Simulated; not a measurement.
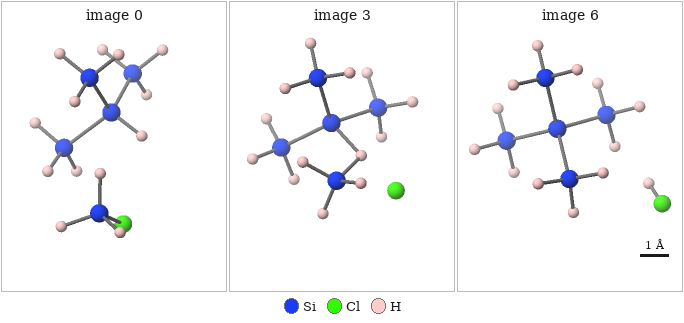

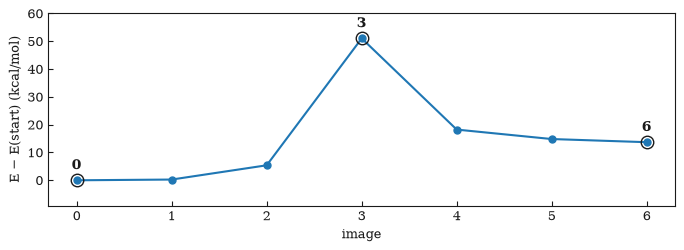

NEB run on Si₅H₁₃Cl, made up at the start of SiH3Cl and Si4H10. Images are numbered from 0 (start) to 6 (end). Style: ball-and-stick. Shown from a free direction.

Theory: RKS PBE0-D4/def2-SVP.

The input:
```yaml
crystal:
  periodic: [false, false, false]
  atoms:
    - {symbol: Si, position_ang: [-0.820426, 2.891746, 1.904067]}
    - {symbol: Cl, position_ang: [-2.592335, 2.048757, 1.291139]}
    - {symbol: H, position_ang: [-0.827005, -0.747081, 1.163278]}
    - {symbol: Si, position_ang: [-0.038336, -0.923420, -0.089243]}
    - {symbol: Si, position_ang: [-0.584403, 0.735800, -1.642653]}
    - {symbol: Si, position_ang: [2.243002, -0.790562, 0.401439]}
    - {symbol: Si, position_ang: [-0.507480, -3.020278, -1.009418]}
    - {symbol: H, position_ang: [0.241393, 1.862848, 1.822497]}
    - {symbol: H, position_ang: [-0.508837, 4.032256, 1.013751]}
    - {symbol: H, position_ang: [-0.988175, 3.352031, 3.301279]}
    - {symbol: H, position_ang: [-0.217781, 2.087908, -1.139833]}
    - {symbol: H, position_ang: [-2.033096, 0.717415, -1.972478]}
    - {symbol: H, position_ang: [0.193009, 0.481835, -2.886697]}
    - {symbol: H, position_ang: [2.589871, 0.544521, 0.960510]}
    - {symbol: H, position_ang: [2.635973, -1.833677, 1.387035]}
    - {symbol: H, position_ang: [3.027695, -0.996704, -0.845899]}
    - {symbol: H, position_ang: [-1.951175, -3.137146, -1.349242]}
    - {symbol: H, position_ang: [-0.151285, -4.106153, -0.056474]}
    - {symbol: H, position_ang: [0.289391, -3.200097, -2.253059]}
basis:
  gaussian: {orbitals: def2-SVP}
hamiltonian: {xc: pbe0, dispersion: d4}
neb:
  images: 5
  climbing: true
  max_iterations: 40
  initial_path: idpp
  final_atoms:
    - {symbol: Si, position_ang: [-0.304539, 1.701139, 1.348064]}
    - {symbol: Cl, position_ang: [-3.486965, -0.407690, 2.530691]}
    - {symbol: H, position_ang: [-3.283190, -1.024743, 1.424185]}
    - {symbol: Si, position_ang: [0.380610, 0.097107, -0.208937]}
    - {symbol: Si, position_ang: [0.108510, 0.934692, -2.373023]}
    - {symbol: Si, position_ang: [2.634500, -0.414264, 0.136636]}
    - {symbol: Si, position_ang: [-0.847497, -1.878233, -0.020062]}
    - {symbol: H, position_ang: [0.604247, 2.875191, 1.240414]}
    - {symbol: H, position_ang: [-1.694067, 2.143421, 1.063600]}
    - {symbol: H, position_ang: [-0.226659, 1.156871, 2.728358]}
    - {symbol: H, position_ang: [0.887096, 2.191372, -2.538843]}
    - {symbol: H, position_ang: [-1.327337, 1.223629, -2.634982]}
    - {symbol: H, position_ang: [0.584968, -0.059171, -3.372571]}
    - {symbol: H, position_ang: [3.465845, 0.808530, -0.025767]}
    - {symbol: H, position_ang: [2.837012, -0.952820, 1.508477]}
    - {symbol: H, position_ang: [3.085522, -1.434498, -0.847979]}
    - {symbol: H, position_ang: [-2.300099, -1.612698, -0.253761]}
    - {symbol: H, position_ang: [-0.708053, -2.477708, 1.333577]}
    - {symbol: H, position_ang: [-0.409902, -2.870126, -1.038074]}
```

Run as
```bash
dft run in.yaml --threads 4 --pin off --events-out ev --progress --plain --max-ram 66560MiB --backend cuda --devices 0, --max-vram 37GiB
```

Describe the mechanism and the energy profile.

Answer. The energy climbs by 51.1 kcal/mol to image 3 and then falls by 37.3 kcal/mol, so the end point sits at +13.7 kcal/mol. Breaking: H–Si (1.49 → 4.17 Å), Cl–Si (2.06 → 4.00 Å). Forming: Cl–H (3.31 → 1.28 Å), Si–Si (4.37 → 2.34 Å). The band converged in 28 iterations. The largest component of the band force went from 3.5 to 0.048 eV/Å. The climbing image converged on the top of the path. The largest force component is 0.26 eV/Å at the start and 0.18 eV/Å at the end; unless such forces sit on atoms held in place, that end is no minimum, and the barrier measured from it can be far off.

Limits of the set-up: the start holds two separate molecules, 2.8 Å apart at their closest, whose relative position is a soft coordinate.

The run took about 250 s of wall time on a shared GPU.

Hardware: one NVIDIA H100 GPU, with 4 threads of AMD EPYC 7R13. The host and GPU were shared, and the program was a development build.
